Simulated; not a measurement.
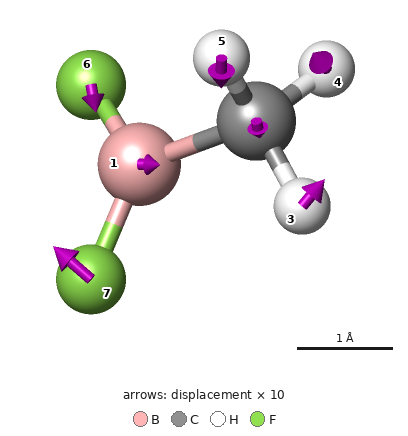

This is a relaxation of CH₃BF₂. The starting structure is drawn; purple arrows show the displacements, magnified 10 times. The two geometries are superimposed by the best rigid fit.

A ball-and-stick model, seen from a free direction.

The run prepares the start of a later molecular dynamics calculation, from a guessed geometry.

Method: RHF/def2-SVP. Settings: no spin polarisation; force threshold 0.02 eV/Å; at most 40 steps.

**What did the optimiser do to the structure, and how much energy did it gain?**

After 4 accepted moves (6 points after the start) the energy has fallen by 6.69 kJ/mol. The largest force component goes from 1 to 0.0071 eV/Å. The line search rejected the trial steps at points 2, 4 of the run, counted from 0. The largest move after the best rigid fit is that of an F atom, 0.054 Å. Largest moves by element: F 0.054 Å, H 0.042 Å, C 0.025 Å, B 0.024 Å. Near-neighbour distances that change, for instance: B–C 1.600 → 1.566 Å, C–H 1.110 → 1.091 Å, B–F 1.320 → 1.312 Å. Bond angles that change, for instance: F–B–F 120.0° → 115.9°, B–C–H 109.5° → 112.4°, H–C–H 109.4° → 106.9°. Cost: 5.8 s on 1 thread of Intel(R) Xeon(R) 6975P-C (Granite Rapids), with other jobs on the host, peak memory 0.14 GiB.

Limits of the set-up: Hartree-Fock leaves out electron correlation.
